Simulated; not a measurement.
# Geometry relaxation of AlNH6SO2 (part 1 of 2)

System: AlNH6SO2.
Method: RKS B3LYP/def2-mTZVP.

The input holds or restrains some coordinates. It belongs to a series of runs on one base structure; here: pulled along the bonds that form and break, towards end B.

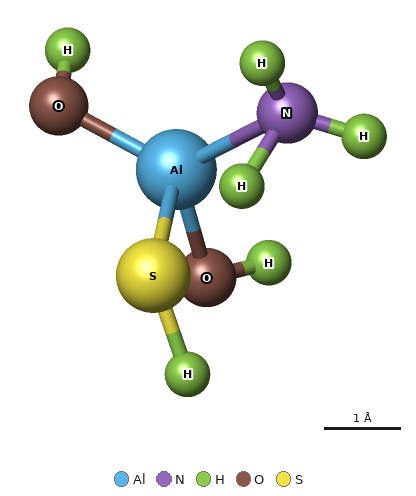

Figure 1. The starting structure (ball-and-stick view, seen at a tilt). Sticks mark near contacts. Bond lengths as drawn: Al–N 2.27 Å, Al–O 1.78 Å, Al–S 2.56 Å, H–N 1.06 to 1.31 Å, H–O 1.01 Å and H–S 1.40 Å.

Input:
```yaml
crystal:
  periodic: [false, false, false]
  atoms:
    - { symbol: Al, position_ang: [0.0, 0.0, 0.0] }
    - { symbol: "N", position_ang: [0.0, 0.0, 2.27] }
    - { symbol: H, position_ang: [-0.877, -0.2713, 2.8] }
    - { symbol: H, position_ang: [0.877, 0.2713, 2.8] }
    - { symbol: O, position_ang: [1.5415, 0.0, -0.89] }
    - { symbol: H, position_ang: [1.8414, -0.9519, -1.0449] }
    - { symbol: O, position_ang: [-1.5415, 0.0, -0.89] }
    - { symbol: H, position_ang: [-2.0512, -0.8467, -0.6815] }
    - { symbol: S, position_ang: [-0.3202, 2.4082, 0.8072] }
    - { symbol: H, position_ang: [-1.6213, 2.8314, 0.5106] }
    - { symbol: H, position_ang: [-0.1699, 1.2777, 2.019] }
basis:
  gaussian: { orbitals: def2-mTZVP }
hamiltonian:
  xc: b3lyp
relax:
  f_tol: 0.15
  max_steps: 25
  restrain:
    - { distance: [0, 8], at: 2.26, k: 30.0 }
    - { distance: [10, 1], at: 1.06, k: 30.0 }
    - { distance: [0, 1], at: 3.12, k: 30.0 }
    - { distance: [10, 8], at: 2.6, k: 30.0 }
```

Command:
```bash
dft run input.yaml --threads 4 --pin off --max-ram 5120MiB --backend cpu --events-out ev --progress --plain --runs-dir out
```

Log:
```
The last accepted step is kept in [file] (removed where the run ends without a failure and the disk answers)
Engine: dft, aarch64-unknown-linux-gnu
Functional definition: B3LYP
  parameter a0 = 0.2
  parameter ax = 0.72
  parameter ac = 0.81
  exchange = (1 - a0 - ax)*slater_x + ax*b88_x + a0*exact_x
  correlation = (1 - ac)*vwn_rpa_c + ac*lyp_c
1263 factors; integrals over basis functions are off by at most 5.4e-4 eV
mean field evaluation 1: about -23102.0087 eV, gradient 1.0e2 eV
mean field evaluation 2: about -23046.5019 eV, gradient 1.9e2 eV
mean field evaluation 4: about -23119.4441 eV, gradient 1.7e1 eV
mean field evaluation 8: about -23120.0286 eV, gradient 7.1e-1 eV
mean field evaluation 16: about -23120.0298 eV, gradient 4.2e-5 eV
mean field -23120.02980123 eV, -849.6454238763 hartree, gradient 4.2e-5 eV, S^2 0.000000; 0 other end points of the search recorded, 0 dependent functions left out
the calculation of the forces begins
reference -23120.03008554 eV, -849.6454343243 hartree; 29, 29 occupied and 100, 100 virtual orbitals, 1263 factors
relax step   1: F+E_penalty+E_count = -23120.02980123 eV  Δ(F+E_penalty+E_count) = +0.000e0 eV  max|allowed force component| = 2.941e0 eV/Å  E_restraint = 26.28859866 eV  max|allowed force component, restraints' pulls added| = 2.834e1 eV/Å  Δτ_max = 0.0000 Å  (28 SCF iters, accepted)
  distance Al 0 - S 8 = 2.5600 Å
  distance H 10 - N 1 = 1.3132 Å
  distance Al 0 - N 1 = 2.2700 Å
  distance H 10 - S 8 = 1.6641 Å
these checks for a lower state are left out or cut short: starts, cluster_reference, orbital_swaps, neighbouring_geometries, increment
1263 factors; integrals over basis functions are off by at most 6.4e-4 eV
mean field -23120.65580487 eV, -849.6684290854 hartree, gradient 1.4e-5 eV, S^2 0.000000; 0 other end points of the search recorded, 0 dependent functions left out
[... from here on the field's lines of each further geometry are left out, up to the last ...]
relax step   2: F+E_penalty+E_count = -23120.65580487 eV  Δ(F+E_penalty+E_count) = -6.260e-1 eV  max|allowed force component| = 3.663e0 eV/Å  E_restraint = 10.94448935 eV  max|allowed force component, restraints' pulls added| = 1.670e1 eV/Å  Δτ_max = 0.1969 Å  (35 SCF iters, accepted)
relax step   3: F+E_penalty+E_count = -23121.06714505 eV  Δ(F+E_penalty+E_count) = -4.113e-1 eV  max|allowed force component| = 3.560e0 eV/Å  E_restraint = 2.91688481 eV  max|allowed force component, restraints' pulls added| = 7.721e0 eV/Å  Δτ_max = 0.1949 Å  (30 SCF iters, accepted)
relax step   4: F+E_penalty+E_count = -23121.46433478 eV  Δ(F+E_penalty+E_count) = -3.972e-1 eV  max|allowed force component| = 2.795e0 eV/Å  E_restraint = 0.29110889 eV  max|allowed force component, restraints' pulls added| = 2.411e0 eV/Å  Δτ_max = 0.1947 Å  (29 SCF iters, accepted)
relax step   5: F+E_penalty+E_count = -23121.85066667 eV  Δ(F+E_penalty+E_count) = -3.863e-1 eV  max|allowed force component| = 3.969e0 eV/Å  E_restraint = 0.01270288 eV  max|allowed force component, restraints' pulls added| = 3.854e0 eV/Å  Δτ_max = 0.1950 Å  (30 SCF iters, accepted)
relax step   6: F+E_penalty+E_count = -23122.03840333 eV  Δ(F+E_penalty+E_count) = -1.877e-1 eV  max|allowed force component| = 1.995e0 eV/Å  E_restraint = 0.01281052 eV  max|allowed force component, restraints' pulls added| = 1.700e0 eV/Å  Δτ_max = 0.1999 Å  (29 SCF iters, accepted)
relax step   7: F+E_penalty+E_count = -23122.14682668 eV  Δ(F+E_penalty+E_count) = -1.084e-1 eV  max|allowed force component| = 1.374e0 eV/Å  E_restraint = 0.01224048 eV  max|allowed force component, restraints' pulls added| = 7.723e-1 eV/Å  Δτ_max = 0.1998 Å  (29 SCF iters, accepted)
relax step   8: F+E_penalty+E_count = -23122.20333642 eV  Δ(F+E_penalty+E_count) = -5.651e-2 eV  max|allowed force component| = 8.155e-1 eV/Å  E_restraint = 0.01486996 eV  max|allowed force component, restraints' pulls added| = 2.214e-1 eV/Å  Δτ_max = 0.1863 Å  (29 SCF iters, accepted)
relax step   9: F+E_penalty+E_count = -23122.21781860 eV  Δ(F+E_penalty+E_count) = -1.448e-2 eV  max|allowed force component| = 8.027e-1 eV/Å  E_restraint = 0.01563373 eV  max|allowed force component, restraints' pulls added| = 1.076e-1 eV/Å  Δτ_max = 0.1885 Å  (30 SCF iters, accepted)
relax step  10: F+E_penalty+E_count = -23122.19656761 eV  Δ(F+E_penalty+E_count) = +2.125e-2 eV  max|allowed force component| = 1.299e0 eV/Å  E_restraint = 0.01437672 eV  max|allowed force component, restraints' pulls added| = 1.299e0 eV/Å  Δτ_max = 0.1595 Å  (30 SCF iters, rejected (line search))
relax step  11: F+E_penalty+E_count = -23122.21664445 eV  Δ(F+E_penalty+E_count) = +1.174e-3 eV  max|allowed force component| = 7.505e-1 eV/Å  E_restraint = 0.01626120 eV  max|allowed force component, restraints' pulls added| = 2.733e-1 eV/Å  Δτ_max = 0.0778 Å  (31 SCF iters, rejected (line search))
relax step  12: F+E_penalty+E_count = -23122.22059783 eV  Δ(F+E_penalty+E_count) = -2.779e-3 eV  max|allowed force component| = 7.924e-1 eV/Å  E_restraint = 0.01631193 eV  max|allowed force component, restraints' pulls added| = 1.505e-1 eV/Å  Δτ_max = 0.0375 Å  (32 SCF iters, accepted)
the calculation of the forces begins
reference -23122.22205658 eV, -849.7259877744 hartree; 29, 29 occupied and 100, 100 virtual orbitals, 1263 factors
relax step  13: F+E_penalty+E_count = -23122.22176903 eV  Δ(F+E_penalty+E_count) = -1.171e-3 eV  max|allowed force component| = 7.988e-1 eV/Å  E_restraint = 0.01615577 eV  max|allowed force component, restraints' pulls added| = 5.461e-2 eV/Å  Δτ_max = 0.0397 Å  (31 SCF iters, accepted)
```

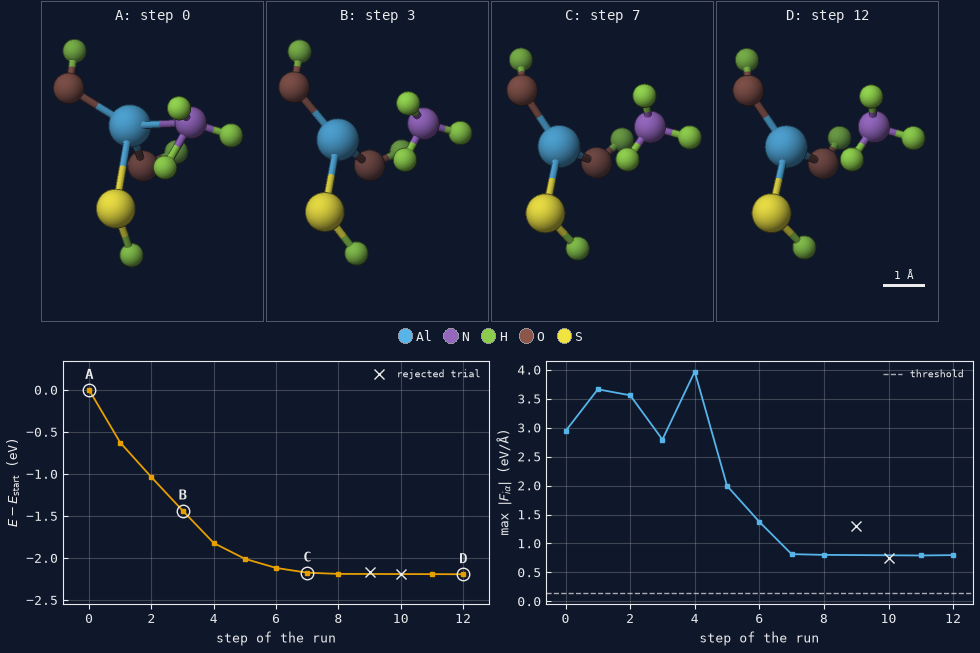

Figure 2. Frames of the restrained relaxation (ball-and-stick view, seen at a tilt) above the curves, on which the letters mark them (the first geometry is step 0 here and step 1 in the log).

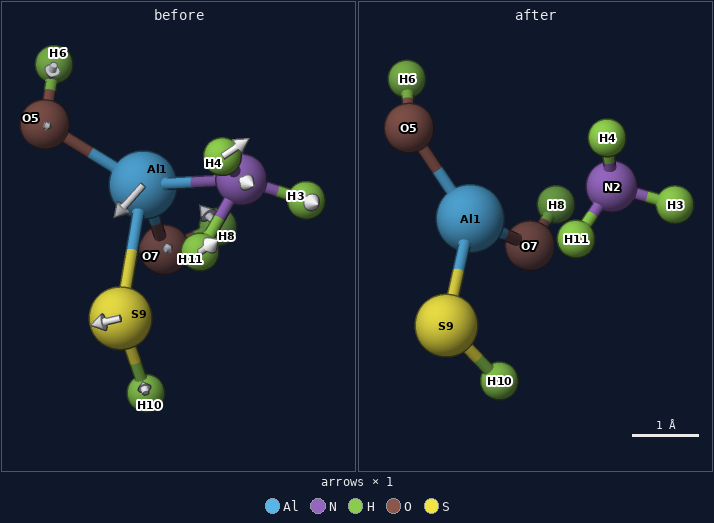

Figure 3. Before (left) and after (right) the restrained relaxation, at one scale (ball-and-stick view, seen at a tilt). The white arrows give the displacements, at true length. Al1 moves most after the best rigid fit: 0.71 Å. By element the largest moves are Al 0.71 Å, S 0.52 Å, H 0.52 Å, N 0.38 Å, O 0.17 Å. Distances before and after: Al1–N2 2.270 → 3.103 Å, Al1–S9 2.560 → 2.245 Å, N2–H11 1.313 → 1.038 Å, Al1–O5 1.780 → 1.698 Å. Among the angles that change: O7–Al1–S9 92.8° → 116.1°, H4–N2–H11 87.3° → 108.0°, Al1–S9–H10 109.5° → 92.1°. The energy falls by 2.192 eV in 12 geometry steps. Largest force component: 2.9 eV/Å at the start, 0.8 eV/Å at the end. The line search rejected the trial steps at points 9, 10 (counted from 0) and went back. (Atoms are counted from 1 in the order of the input.)

```
  distance Al 0 - S 8 = 2.2449 Å
  distance H 10 - N 1 = 1.0376 Å
  distance Al 0 - N 1 = 3.1033 Å
  distance H 10 - S 8 = 2.6082 Å
1263 factors; integrals over basis functions are off by at most 6.1e-4 eV
mean field -23122.22176903 eV, -849.7259772071 hartree, gradient 9.5e-6 eV, S^2 0.000000; 1 other end points of the search recorded, 0 dependent functions left out
the calculation of the forces begins
reference -23122.22205658 eV, -849.7259877744 hartree; 29, 29 occupied and 100, 100 virtual orbitals, 1263 factors
Total energy: -23122.22205658 eV, -849.7259877744 hartree
Atom 0 at    -0.129115     0.539688    -0.448064 Å, force     0.044244     0.358381     0.652000 eV/Å
Atom 1 at    -0.040156     0.117203     2.625051 Å, force     0.027990     0.724974    -0.559479 eV/Å
Atom 2 at    -0.828093    -0.124805     3.217844 Å, force    -0.013530     0.002128     0.007789 eV/Å
Atom 3 at     0.812080    -0.140348     3.115207 Å, force    -0.019224     0.004128    -0.017774 eV/Å
Atom 4 at     1.423283    -0.024786    -0.841871 Å, force    -0.002895    -0.010256    -0.003819 eV/Å
Atom 5 at     1.612350    -0.857864    -1.282147 Å, force     0.017335    -0.011115    -0.004055 eV/Å
Atom 6 at    -1.629298    -0.140765    -0.873472 Å, force     0.007892     0.031679     0.034187 eV/Å
Atom 7 at    -1.779235    -1.076175    -1.034951 Å, force    -0.015850    -0.029588    -0.030821 eV/Å
Atom 8 at    -0.185963     2.634075     0.358146 Å, force    -0.031163    -0.326092    -0.373832 eV/Å
Atom 9 at    -1.540983     2.645858     0.369298 Å, force    -0.022427     0.054609     0.015857 eV/Å
Atom 10 at    -0.036070     1.146620     2.495360 Å, force     0.007628    -0.798847     0.279947 eV/Å
Dipole moment:    -0.138380    -0.636007     0.312508 e Å
```

Trajectory as extended XYZ (Å, eV, eV/Å), 13 frames, from step=1 to step=13:
```
11
Properties=species:S:1:pos:R:3:forces:R:3 step=1 energy=-23120.02980
Al    0.0000    0.0000    0.0000   -0.2283   2.9407   0.2601
N     0.0000    0.0000    2.2700    0.1078   1.9331  -0.9934
H    -0.8770   -0.2713    2.8000    1.9595   0.2819  -0.2725
H     0.8770    0.2713    2.8000   -1.4057  -1.6912  -0.1053
O     1.5415    0.0000   -0.8900   -0.7712  -2.5187   0.9340
H     1.8414   -0.9519   -1.0449   -0.1777   1.8110   0.0516
O    -1.5415    0.0000   -0.8900    0.1557  -2.7776   1.5439
H    -2.0512   -0.8467   -0.6815    0.5017   1.5674  -0.7224
S    -0.3202    2.4082    0.8072   -0.0203   1.0704  -1.1556
H    -1.6213    2.8314    0.5106    0.8610  -0.7404   0.3092
H    -0.1699    1.2777    2.0190   -0.9827  -1.8766   0.1505
```

Cost: the B3LYP/def2-mTZVP relaxation behind this (11 atoms in its input) took 31 s (wall time) on 4 threads of Arm Neoverse V1, with a peak memory of 0.31 GiB. The host was shared, and the program was a development build.
